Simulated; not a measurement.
# Run report: C₂H₉AlFN, nudged elastic band

System: C₂H₉AlFN.
Method: RKS CAM-B3LYP-D4/cc-pVDZ.

One setting was made poor on purpose. It belongs to a series of runs on one base structure; here: band between the two ends.

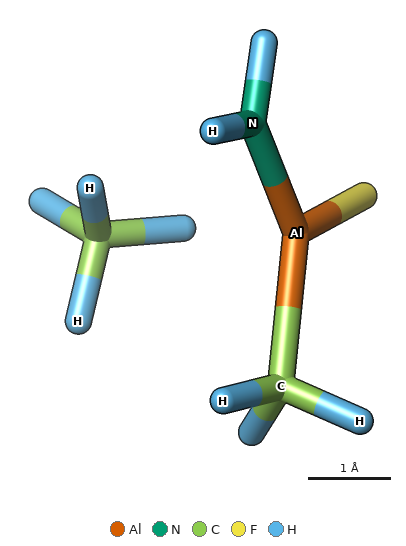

Figure 1. The structure as given in the input (stick view, seen at a tilt). Sticks mark near contacts.

**The input**
```yaml
crystal:
  periodic: [false, false, false]
  atoms:
    - { symbol: Al, position_ang: [-0.87927, 0.316336, -0.601496] }
    - { symbol: "N", position_ang: [0.025392, 1.306071, -1.762261] }
    - { symbol: C, position_ang: [-1.002836, -1.617571, -0.627952] }
    - { symbol: F, position_ang: [-1.776276, 1.183493, 0.548442] }
    - { symbol: H, position_ang: [1.548705, 0.658334, 0.727451] }
    - { symbol: C, position_ang: [1.220502, 0.314469, 1.720298] }
    - { symbol: H, position_ang: [0.585035, 0.944077, -2.52676] }
    - { symbol: H, position_ang: [0.049391, 2.320524, -1.758371] }
    - { symbol: H, position_ang: [-0.250752, -2.078322, -1.286944] }
    - { symbol: H, position_ang: [-0.876232, -2.034541, 0.383433] }
    - { symbol: H, position_ang: [-1.997443, -1.933398, -0.984228] }
    - { symbol: H, position_ang: [1.284309, -0.780719, 1.775266] }
    - { symbol: H, position_ang: [1.880347, 0.757698, 2.47846] }
    - { symbol: H, position_ang: [0.18913, 0.643649, 1.914765] }
basis:
  gaussian: { orbitals: cc-pVDZ }
hamiltonian:
  xc: cam_b3lyp
  dispersion: d4
neb:
  order_check: false
  images: 5
  f_tol: 0.05
  max_iterations: 60
  initial_path: linear
  final_atoms:
    - { symbol: Al, position_ang: [-0.46442908, 0.12483149, 0.28456356] }
    - { symbol: "N", position_ang: [0.53198613, 1.12634745, -1.25227098] }
    - { symbol: C, position_ang: [-1.04719719, -1.54520025, -0.57437953] }
    - { symbol: F, position_ang: [-1.6650307, 1.35828713, 0.35439061] }
    - { symbol: H, position_ang: [1.47436428, 1.44150746, -1.01521446] }
    - { symbol: C, position_ang: [0.83602315, 0.15652701, 1.75889722] }
    - { symbol: H, position_ang: [0.58249046, 0.61320423, -2.13397331] }
    - { symbol: H, position_ang: [-0.04438832, 1.95834197, -1.40800408] }
    - { symbol: H, position_ang: [-0.1939098, -2.17045144, -0.89447145] }
    - { symbol: H, position_ang: [-1.64313405, -2.16608891, 0.11714807] }
    - { symbol: H, position_ang: [-1.67945298, -1.36699682, -1.46168402] }
    - { symbol: H, position_ang: [1.74490844, -0.42815854, 1.52807579] }
    - { symbol: H, position_ang: [1.1570153, 1.18030771, 2.01889893] }
    - { symbol: H, position_ang: [0.41075635, -0.2823585, 2.67812665] }
```

Machine: 4 threads of Arm Neoverse N1, 16 GiB of memory available, shared host.

Launch command:
```bash
dft run input.yaml --threads 4 --pin off --max-ram 5120MiB --backend cpu --events-out ev --progress --plain --runs-dir out
```

**Output**
```
Engine: dft, aarch64-unknown-linux-gnu
Functional definition: CAM-B3LYP
  parameter alpha = 0.19
  parameter beta = 0.46
  parameter omega = 0.33/bohr
  parameter ac = 0.81
  exchange = (1 - alpha - beta)*b88_x + beta*b88_x_sr(omega) + alpha*exact_x + beta*exact_x_lr(omega)
  correlation = (1 - ac)*vwn5_c + ac*lyp_c
1266 factors; integrals over basis functions are off by at most 4.2e-4 eV
447 factors; integrals over basis functions are off by at most 6.3e-7 eV
mean field evaluation 1: about -13014.4624 eV, gradient 7.3e1 eV
mean field evaluation 2: about -13013.1762 eV, gradient 7.8e1 eV
mean field evaluation 4: about -13025.3853 eV, gradient 1.9e0 eV
mean field evaluation 8: about -13025.4193 eV, gradient 2.1e-1 eV
mean field evaluation 16: about -13025.4193 eV, gradient 1.4e-5 eV
mean field -13025.41934224 eV, -478.6753318811 hartree, gradient 1.4e-5 eV, S^2 0.000000; 0 other end points of the search recorded, 0 dependent functions left out
the calculation of the forces begins
reference -13025.41948172 eV, -478.6753370068 hartree; 25, 25 occupied and 94, 94 virtual orbitals, 1266 factors
1266 factors; integrals over basis functions are off by at most 9.2e-4 eV
447 factors; integrals over basis functions are off by at most 4.9e-7 eV
mean field evaluation 32: about -13025.6649 eV, gradient 1.1e-5 eV
mean field -13025.66488604 eV, -478.6843554491 hartree, gradient 1.1e-5 eV, S^2 0.000000; 0 other end points of the search recorded, 0 dependent functions left out
[... from here on the field's lines of each further geometry are left out, up to the last ...]
NEB iter   1: max|band force component| = 9.358e0 eV/Å  barrier→ = 5.6119 eV  barrier← = 5.8676 eV  Δτ_max = 0.2000 Å  (187 SCF iters)
NEB iter   2: max|band force component| = 3.858e0 eV/Å  barrier→ = 2.8234 eV  barrier← = 3.0791 eV  Δτ_max = 0.2000 Å  (153 SCF iters)
NEB iter   3: max|band force component| = 5.186e0 eV/Å  barrier→ = 1.8864 eV  barrier← = 2.1421 eV  Δτ_max = 0.0997 Å  (150 SCF iters)
NEB iter   4: max|band force component| = 1.211e0 eV/Å  barrier→ = 1.5569 eV  barrier← = 1.8126 eV  Δτ_max = 0.2000 Å  (145 SCF iters)
NEB iter   5: max|band force component| = 2.465e0 eV/Å  barrier→ = 1.2907 eV  barrier← = 1.5464 eV  Δτ_max = 0.1008 Å  (145 SCF iters)
NEB iter   6: max|band force component| = 1.533e0 eV/Å  barrier→ = 1.0052 eV  barrier← = 1.2609 eV  Δτ_max = 0.0999 Å  (144 SCF iters)
NEB iter   7: max|band force component| = 1.146e0 eV/Å  barrier→ = 0.8294 eV  barrier← = 1.0851 eV  CI = image 3  Δτ_max = 0.1989 Å  (145 SCF iters)
NEB iter   8: max|band force component| = 1.449e0 eV/Å  barrier→ = 1.2853 eV  barrier← = 1.5410 eV  CI = image 3  Δτ_max = 0.0998 Å  (145 SCF iters)
NEB iter   9: max|band force component| = 6.685e-1 eV/Å  barrier→ = 1.3179 eV  barrier← = 1.5736 eV  CI = image 3  Δτ_max = 0.0418 Å  (146 SCF iters)
NEB iter  10: max|band force component| = 1.995e-1 eV/Å  barrier→ = 1.2914 eV  barrier← = 1.5471 eV  CI = image 3  Δτ_max = 0.0240 Å  (137 SCF iters)
NEB iter  11: max|band force component| = 1.153e-1 eV/Å  barrier→ = 1.2899 eV  barrier← = 1.5456 eV  CI = image 3  Δτ_max = 0.0153 Å  (130 SCF iters)
the calculation of the forces begins
reference -13025.60770567 eV, -478.6822541092 hartree; 25, 25 occupied and 94, 94 virtual orbitals, 1266 factors
1267 factors; integrals over basis functions are off by at most 1.1e-3 eV
447 factors; integrals over basis functions are off by at most 5.1e-7 eV
mean field evaluation 576: about -13024.1157 eV, gradient 6.4e-4 eV
mean field -13024.11571895 eV, -478.6274246086 hartree, gradient 1.7e-5 eV, S^2 0.000000; 1 other end points of the search recorded, 0 dependent functions left out
the calculation of the forces begins
reference -13024.11585385 eV, -478.6274295662 hartree; 25, 25 occupied and 94, 94 virtual orbitals, 1267 factors
NEB iter  12: max|band force component| = 2.539e-2 eV/Å  barrier→ = 1.2893 eV  barrier← = 1.5450 eV  CI = image 3  Δτ_max = 0.0000 Å  (256 SCF iters)
```

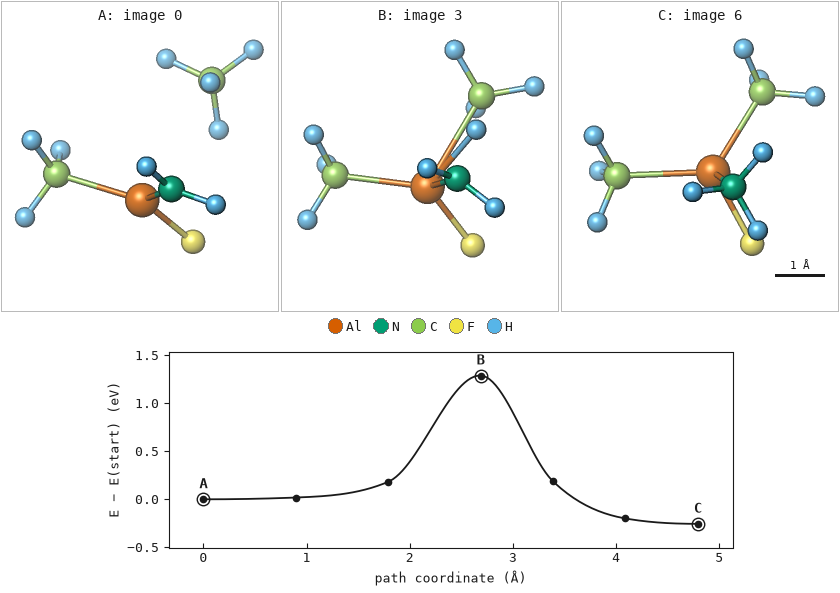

Figure 2. Images of the last band (counted from 0; ball-and-stick, seen at a tilt) above the energy along the path; the line is a cubic interpolation that uses the forces. The highest image is number 3, 1.289 eV above the start and 1.545 eV above the end (the climbing image); the end lies 0.256 eV below the start. The path is 4.79 Å long. The band converged in 12 iterations.

```
Total energy: -13024.32859647 eV, -478.6352477134 hartree
Atom 0 at    -0.663629     0.260063    -0.046010 Å, force     0.004937    -0.029575     0.003931 eV/Å
Atom 1 at     0.569027     1.213686    -1.161803 Å, force     0.006374     0.018649     0.040365 eV/Å
Atom 2 at    -1.217492    -1.530222    -0.553576 Å, force    -0.007966     0.005955    -0.021008 eV/Å
Atom 3 at    -1.762147     1.366502     0.631003 Å, force    -0.001173     0.007036     0.000019 eV/Å
Atom 4 at     1.074840     0.813664     0.023689 Å, force    -0.005459     0.015868    -0.023876 eV/Å
Atom 5 at     1.039015     0.208908     1.308374 Å, force    -0.019927    -0.014621    -0.008351 eV/Å
Atom 6 at     0.957765     0.835657    -2.024764 Å, force     0.007511    -0.002201     0.000425 eV/Å
Atom 7 at     0.471373     2.225188    -1.252984 Å, force     0.002513    -0.000819    -0.014049 eV/Å
Atom 8 at    -0.379416    -2.118552    -0.962418 Å, force    -0.001698    -0.002887     0.005674 eV/Å
Atom 9 at    -1.632737    -2.091387     0.298591 Å, force    -0.000258     0.001736     0.010236 eV/Å
Atom 10 at    -2.000848    -1.489287    -1.329062 Å, force     0.001930    -0.004877     0.006579 eV/Å
Atom 11 at     1.720932    -0.651245     1.228942 Å, force     0.012016    -0.001116    -0.004508 eV/Å
Atom 12 at     1.565010     1.041589     1.800801 Å, force     0.008680     0.006237    -0.000861 eV/Å
Atom 13 at     0.258309    -0.084463     2.039320 Å, force    -0.007480     0.000616     0.005423 eV/Å
Dipole moment:     0.532907    -0.069972    -0.360681 e Å
this run last wrote the band of iteration 12 to [file]
```

**The last band as extended XYZ (Å, eV, eV/Å)**
```
14
Properties=species:S:1:pos:R:3:forces:R:3 image=0 energy=-13025.61771
Al   -0.8793    0.3163   -0.6015   -0.0118   0.0060   0.0108
N     0.0254    1.3061   -1.7623   -0.0021   0.0028   0.0073
C    -1.0028   -1.6176   -0.6280   -0.0029   0.0018   0.0020
F    -1.7763    1.1835    0.5484    0.0139  -0.0090  -0.0131
H     1.5487    0.6583    0.7275   -0.0010  -0.0015   0.0055
C     1.2205    0.3145    1.7203    0.0015   0.0133   0.0028
H     0.5850    0.9441   -2.5268   -0.0001   0.0006   0.0012
H     0.0494    2.3205   -1.7584    0.0002  -0.0047  -0.0030
H    -0.2508   -2.0783   -1.2869    0.0004   0.0004   0.0007
H    -0.8762   -2.0345    0.3834   -0.0007   0.0016  -0.0037
H    -1.9974   -1.9334   -0.9842    0.0047   0.0000   0.0009
H     1.2843   -0.7807    1.7753   -0.0047  -0.0018  -0.0010
H     1.8803    0.7577    2.4785   -0.0023  -0.0036  -0.0062
H     0.1891    0.6436    1.9148    0.0049  -0.0058  -0.0041
14
Properties=species:S:1:pos:R:3:forces:R:3 image=1 energy=-13025.59931
Al   -0.9028    0.3403   -0.5422   -0.0026   0.0003  -0.0106
N     0.0849    1.2998   -1.6627   -0.0047   0.0039  -0.0108
C    -1.1210   -1.5847   -0.5992    0.0010   0.0007  -0.0022
F    -1.8026    1.2359    0.5797   -0.0005   0.0006  -0.0010
H     1.4196    0.7011    0.6079    0.0148  -0.0018   0.0112
C     1.2845    0.2779    1.6145    0.0044  -0.0016   0.0081
H     0.6771    0.9197   -2.3931   -0.0110   0.0024  -0.0130
H     0.1676    2.3106   -1.6334   -0.0098   0.0030  -0.0106
H    -0.2397   -2.0961   -1.0169    0.0019   0.0025  -0.0053
H    -1.3132   -1.9932    0.4048    0.0090   0.0045   0.0008
H    -1.9856   -1.8519   -1.2295   -0.0017  -0.0062   0.0028
H     1.6794   -0.7462    1.6410   -0.0097  -0.0098   0.0132
H     1.8299    0.9082    2.3292    0.0100  -0.0114   0.0162
H     0.2219    0.2787    1.8999   -0.0012   0.0130   0.0014
14
Properties=species:S:1:pos:R:3:forces:R:3 image=2 energy=-13025.43549
Al   -0.8330    0.3375   -0.3740   -0.1022   0.0437  -0.2047
N     0.2317    1.2616   -1.4706   -0.1679   0.0395  -0.1818
C    -1.1897   -1.5577   -0.5609   -0.0083   0.0100  -0.0232
F    -1.7788    1.2935    0.6559    0.0131  -0.0118   0.0277
H     1.1647    0.6845    0.4146    0.0708  -0.0928   0.2361
C     1.2254    0.2640    1.4342    0.1009  -0.0046   0.0900
H     0.8697    0.8599   -2.1485   -0.0312   0.0161  -0.0659
H     0.3734    2.2638   -1.4012   -0.0193   0.0277  -0.0653
H    -0.3166   -2.1175   -0.9322    0.0029   0.0121  -0.0002
H    -1.5427   -2.0413    0.3625    0.0189   0.0547   0.0194
H    -1.9897   -1.6718   -1.3123   -0.0156  -0.0633  -0.0067
H     1.8502   -0.6362    1.3996    0.0625  -0.0315   0.0998
H     1.6843    1.0461    2.0494    0.0850  -0.0371   0.1661
H     0.2511    0.0136    1.8838   -0.0095   0.0373  -0.0913
14
Properties=species:S:1:pos:R:3:forces:R:3 image=3 energy=-13024.32846
Al   -0.6636    0.2601   -0.0460    0.0049  -0.0296   0.0039
N     0.5690    1.2137   -1.1618    0.0064   0.0186   0.0404
C    -1.2175   -1.5302   -0.5536   -0.0080   0.0060  -0.0210
F    -1.7621    1.3665    0.6310   -0.0012   0.0070   0.0000
H     1.0748    0.8137    0.0237   -0.0055   0.0159  -0.0239
C     1.0390    0.2089    1.3084   -0.0199  -0.0146  -0.0084
H     0.9578    0.8357   -2.0248    0.0075  -0.0022   0.0004
H     0.4714    2.2252   -1.2530    0.0025  -0.0008  -0.0140
H    -0.3794   -2.1186   -0.9624   -0.0017  -0.0029   0.0057
H    -1.6327   -2.0914    0.2986   -0.0003   0.0017   0.0102
H    -2.0008   -1.4893   -1.3291    0.0019  -0.0049   0.0066
H     1.7209   -0.6512    1.2289    0.0120  -0.0011  -0.0045
H     1.5650    1.0416    1.8008    0.0087   0.0062  -0.0009
H     0.2583   -0.0845    2.0393   -0.0075   0.0006   0.0054
14
Properties=species:S:1:pos:R:3:forces:R:3 image=4 energy=-13025.43067
Al   -0.6089    0.2103    0.1318    0.0762  -0.1163   0.2978
N     0.6529    1.2119   -1.1279    0.0549   0.0083   0.0312
C    -1.2703   -1.4758   -0.5985   -0.0172   0.0139  -0.0260
F    -1.7250    1.4346    0.5582   -0.0023   0.0332  -0.1245
H     1.3157    1.0311   -0.3564    0.3525   0.4025  -0.6356
C     0.8912    0.0714    1.4421   -0.2253  -0.1360   0.1781
H     1.0023    0.8270   -2.0050   -0.0006  -0.0070  -0.0011
H     0.5243    2.2201   -1.2233   -0.0524  -0.0081  -0.0102
H    -0.4468   -2.0914   -1.0012   -0.0152   0.0015  -0.0116
H    -1.7118   -2.0539    0.2328   -0.0170  -0.0214  -0.0355
H    -2.0426   -1.3894   -1.3780   -0.0121   0.0282  -0.0176
H     1.6238   -0.7327    1.2412   -0.1033  -0.0173   0.0075
H     1.4680    0.9664    1.7505   -0.1805  -0.0016  -0.1250
H     0.3274   -0.2296    2.3337    0.1423  -0.1799   0.4725
14
Properties=species:S:1:pos:R:3:forces:R:3 image=5 energy=-13025.81735
Al   -0.5356    0.1802    0.2313    0.0238  -0.0155   0.0286
N     0.7069    1.1736   -1.1176    0.0063  -0.0122  -0.0021
C    -1.2941   -1.4050   -0.6407    0.0048   0.0086  -0.0068
F    -1.5982    1.5104    0.4618    0.0265   0.0123  -0.0365
H     1.6121    1.1966   -0.6441    0.0815   0.0622  -0.0943
C     0.8387   -0.0403    1.6204   -0.0133  -0.0187   0.0505
H     0.8527    0.7914   -2.0532   -0.0527  -0.0111  -0.0193
H     0.3937    2.1427   -1.2158   -0.0613  -0.0243  -0.0074
H    -0.5122   -2.0532   -1.0750   -0.0031   0.0024  -0.0109
H    -1.8088   -2.0178    0.1209   -0.0127  -0.0028  -0.0221
H    -2.0332   -1.1938   -1.4303    0.0141   0.0339  -0.0083
H     1.5843   -0.8038    1.3302   -0.0059  -0.0012   0.0307
H     1.3908    0.8926    1.8370   -0.0326  -0.0022   0.0216
H     0.4028   -0.3734    2.5752    0.0246  -0.0315   0.0766
14
Properties=species:S:1:pos:R:3:forces:R:3 image=6 energy=-13025.87342
Al   -0.4371    0.1730    0.3021    0.0204  -0.0211  -0.0078
N     0.7019    1.1289   -1.1631   -0.0110  -0.0113   0.0231
C    -1.2848   -1.3027   -0.6828    0.0065  -0.0001   0.0165
F    -1.4229    1.5725    0.4954   -0.0121  -0.0014   0.0108
H     1.6836    1.2675   -0.9171    0.0031   0.0039  -0.0072
C     0.8570   -0.1298    1.7509   -0.0120  -0.0086  -0.0092
H     0.6656    0.6912   -2.0853    0.0045   0.0052  -0.0115
H     0.2666    2.0528   -1.2388    0.0054  -0.0028  -0.0047
H    -0.5448   -2.0272   -1.0688   -0.0097   0.0060   0.0046
H    -1.9705   -1.8766   -0.0352    0.0064   0.0127  -0.0135
H    -1.8835   -0.9506   -1.5410    0.0087   0.0048   0.0104
H     1.6588   -0.8309    1.4563   -0.0069   0.0060   0.0045
H     1.3399    0.8033    2.0898   -0.0091  -0.0026  -0.0088
H     0.3700   -0.5715    2.6377    0.0057   0.0094  -0.0071
```

**Summary**

- outcome: converged
- highest image above the start: 1.289 eV
- highest image above the end: 1.545 eV
- wall time: 3.9 min (CPU time 14 min)
- peak memory: 0.36 GiB

**Remarks**

A deliberately poor setting: straight start. Whether the highest image is a saddle point, and of what order, was not checked.
